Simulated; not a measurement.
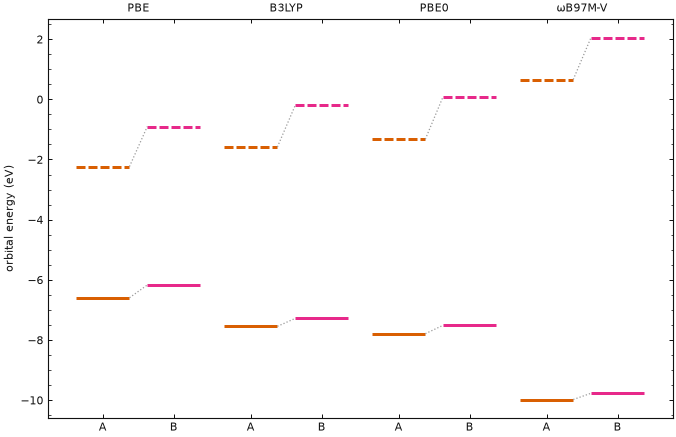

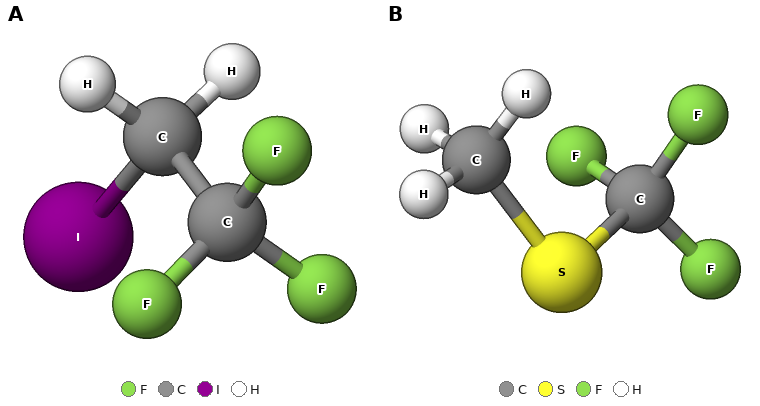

One change: A, C₂H₂F₃I (SMILES FC(F)(F)CI), becomes B, C₂H₃F₃S (SMILES CSC(F)(F)F). CH₂I (bound through C) on C is replaced by CH₃S (bound through S). HOMO (solid) and LUMO (dashed) computed in def2-TZVPP at PBE0-D4/def2-TZVP geometries, both minima by their frequencies, gas phase. Empty levels above zero depend strongly on the basis.

Question: What does the change do to HOMO and LUMO?

Answer: PBE: the HOMO rises by 0.42 eV, the LUMO rises by 1.32 eV, and the separation goes from 4.36 to 5.26 eV. B3LYP: the HOMO rises by 0.26 eV, the LUMO rises by 1.38 eV, and the separation goes from 5.96 to 7.08 eV. PBE0: the HOMO rises by 0.28 eV, the LUMO rises by 1.41 eV, and the separation goes from 6.47 to 7.60 eV. ωB97M-V: the HOMO rises by 0.21 eV, the LUMO rises by 1.40 eV, and the separation goes from 10.64 to 11.83 eV.

Question: Do the functionals agree on the effect?

Answer: They agree on the direction for both levels; the HOMO shift lies between 0.21 and 0.42 eV and the LUMO shift between 1.32 and 1.41 eV, while the separations themselves differ by up to 6.6 eV between functionals.

Caveats: core potentials past krypton; spin-orbit coupling is left out, and with I it can shift these values.
